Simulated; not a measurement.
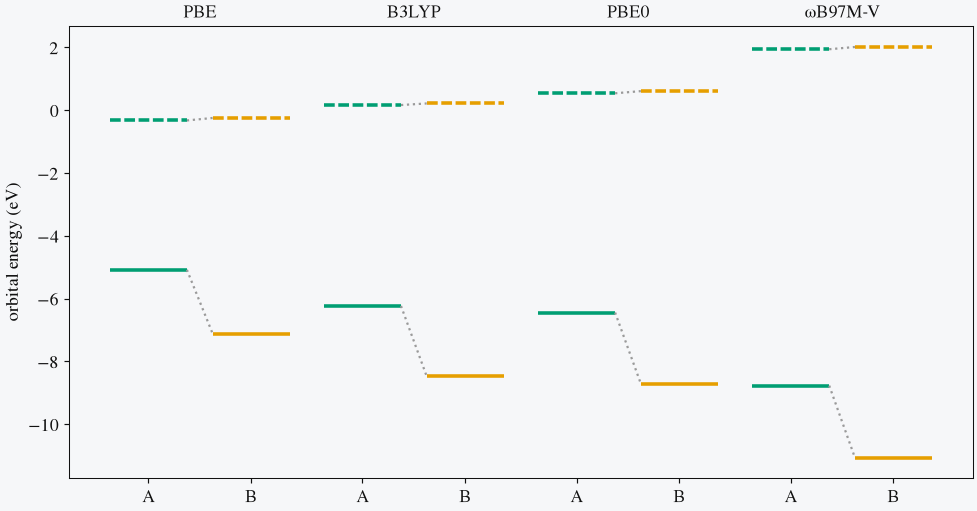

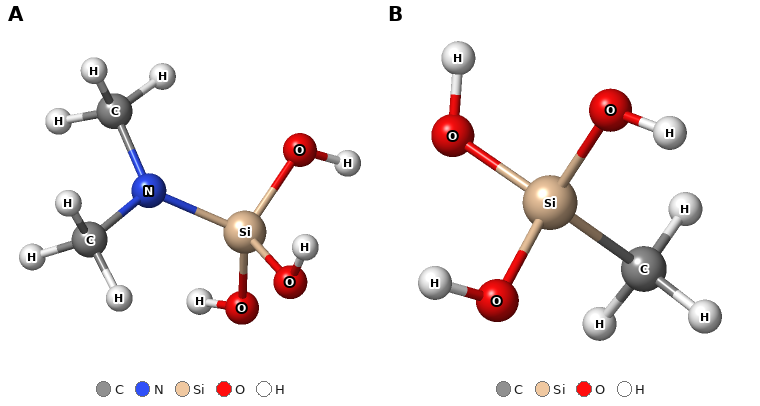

One change: A, C₂H₉NO₃Si (SMILES CN(C)[Si](O)(O)O), becomes B, CH₆O₃Si (SMILES C[Si](O)(O)O). C₂H₆N (bound through N) on Si is replaced by CH₃. HOMO (solid) and LUMO (dashed) computed in def2-TZVPP at PBE0-D4/def2-TZVP geometries, both minima by their frequencies, gas phase. Empty levels above zero depend strongly on the basis.

What does the change do to HOMO and LUMO?

PBE: the HOMO falls by 2.03 eV, the LUMO rises by 0.08 eV, and the separation goes from 4.76 to 6.86 eV. B3LYP: the HOMO falls by 2.24 eV, the LUMO rises by 0.05 eV, and the separation goes from 6.40 to 8.69 eV. PBE0: the HOMO falls by 2.26 eV, the LUMO rises by 0.07 eV, and the separation goes from 6.98 to 9.32 eV. ωB97M-V: the HOMO falls by 2.30 eV, the LUMO rises by 0.07 eV, and the separation goes from 10.71 to 13.08 eV.

Do the functionals agree on the effect?

They agree on the direction for both levels; the HOMO shift lies between −2.30 and −2.03 eV and the LUMO shift between 0.05 and 0.08 eV, while the separations themselves differ by up to 6.2 eV between functionals.

Known limits of this run: one conformer of each flexible molecule.
